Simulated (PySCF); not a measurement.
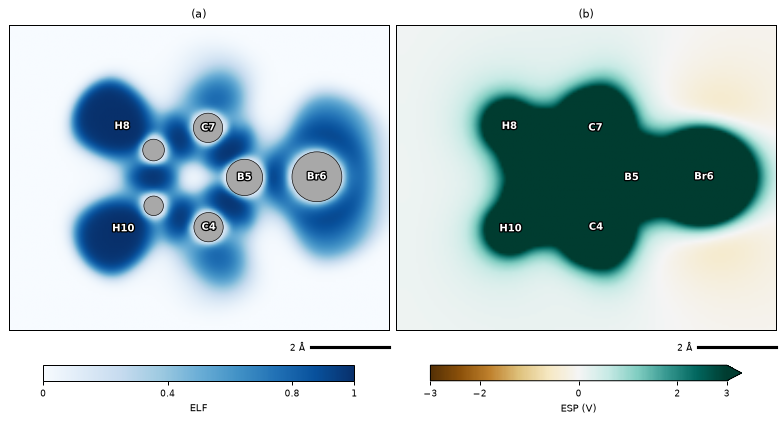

C₄H₇BBrF. (a) electron localisation function; (b) electrostatic potential on the plane of atoms C4, B5 and Br6. Grey discs cover the atomic cores in the ELF map.

Geometry: GFN2-xTB.

Level of theory: wB97X-D/def2-SVPD, SCF density, gas phase (PySCF 2.14.0).

Input

```
{"job": {"kind": "uv", "xc": "wB97X-D", "basis": "def2-SVPD", "nstates": 8, "ntriplets": 3}, "charge": 0, "multiplicity": 1}
F      1.674851     0.433402    -1.196254
C      0.618980    -0.432741    -0.958965
C     -0.688702     0.362012    -0.972485
C     -0.808454     0.997414     0.425565
B     -0.014740     0.014392     1.371199
Br    -0.000909     0.044582     3.233055
C      0.766997    -1.012385     0.455655
H      0.675629    -1.182778    -1.754939
H     -1.513690    -0.330336    -1.143885
H     -0.682278     1.098907    -1.774326
H     -1.847633     1.198449     0.691086
H     -0.309519     1.972880     0.421220
H      0.306771    -2.003959     0.485288
H      1.822020    -1.160313     0.695621
```

Launched as:

```sh
OMP_NUM_THREADS=1 python probes_run.py task.json out
```

**Read the bonding off the picture.**

- The section cuts through C, B, Br and H sites.
- C–B (1.58 Å): the ELF peaks at about 1 between the atoms, as expected for a shared electron pair.
- B–Br (1.86 Å): the ELF peaks at about 0.90 between the atoms; a polar covalent bond.
- The ELF also peaks beside Br6, away from the bonds: lone-pair regions.
- Outside the dense part of the molecule the potential is most negative (−0.4 V) near Br6.

Time and hardware: the TDDFT wB97X-D/def2-SVPD run behind this (14 atoms in its input) took 61 s on one thread of Arm Neoverse V2, with a peak memory of 1 GiB. The host was shared with other jobs, which can slow a run.
